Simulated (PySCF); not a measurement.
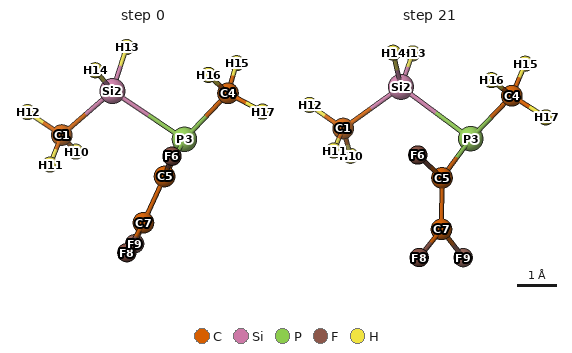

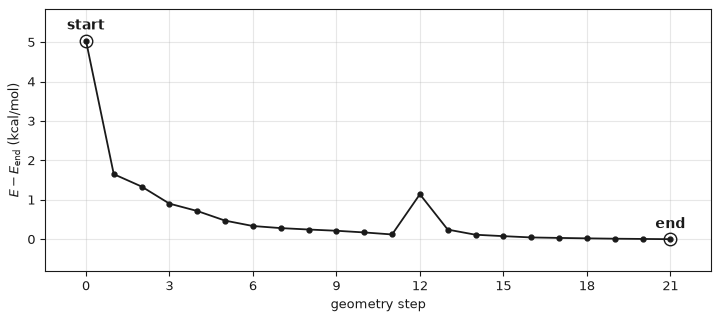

First and last geometry of a relaxation of C4H8F3PSi, with the history of the run. The picture is a ball-and-stick view, seen from a free direction.

The start comes from GFN2-xTB. Its atoms were then displaced at random by about 0.01 Å.

All numbers below come from PBE0-D3(BJ)/def2-SVP geometry optimisation, gas phase in PySCF 2.14.0, density-fitted response routines. 

Question: Read the history and describe the run.

Answer: It converged. The largest move after the best rigid fit is that of F9, 1.17 Å. Largest moves by element: F 1.17 Å, H 0.64 Å, C 0.38 Å, Si 0.24 Å, P 0.05 Å. Near-neighbour distances that change, for instance: C1–H11 1.059 → 1.101 Å, C1–Si2 1.902 → 1.876 Å, C1–H10 1.075 → 1.100 Å, Si2–P3 2.256 → 2.277 Å. Among the angles between lasting bonds that change: C5–C7–F8 128.0° → 124.0°, C5–C7–F9 120.9° → 124.3°, P3–C4–H15 105.1° → 108.5°. Among other motions, groups turn about P3–C5 by about 35°, Si2–P3 by about 20°. After 21 geometry steps the energy has fallen by 5.04 kcal/mol. The run took 4.3 min on 1 thread of Intel(R) Xeon(R) 6975P-C, with other jobs on the host.

```json
{"step": "0", "E − E(0), kcal/mol": "0.00"}
{"step": "1", "E − E(0), kcal/mol": "-3.39"}
{"step": "2", "E − E(0), kcal/mol": "-3.70"}
{"step": "3", "E − E(0), kcal/mol": "-4.14"}
{"step": "4", "E − E(0), kcal/mol": "-4.32"}
{"step": "5", "E − E(0), kcal/mol": "-4.57"}
{"step": "6", "E − E(0), kcal/mol": "-4.71"}
{"step": "7", "E − E(0), kcal/mol": "-4.76"}
{"step": "8", "E − E(0), kcal/mol": "-4.79"}
{"step": "9", "E − E(0), kcal/mol": "-4.83"}
{"step": "10", "E − E(0), kcal/mol": "-4.87"}
{"step": "11", "E − E(0), kcal/mol": "-4.92"}
{"step": "12", "E − E(0), kcal/mol": "-3.90"}
{"step": "13", "E − E(0), kcal/mol": "-4.80"}
{"step": "14", "E − E(0), kcal/mol": "-4.93"}
{"step": "15", "E − E(0), kcal/mol": "-4.96"}
{"step": "16", "E − E(0), kcal/mol": "-4.99"}
{"step": "17", "E − E(0), kcal/mol": "-5.01"}
{"step": "18", "E − E(0), kcal/mol": "-5.02"}
{"step": "19", "E − E(0), kcal/mol": "-5.03"}
{"step": "20", "E − E(0), kcal/mol": "-5.03"}
{"step": "21", "E − E(0), kcal/mol": "-5.04"}
```
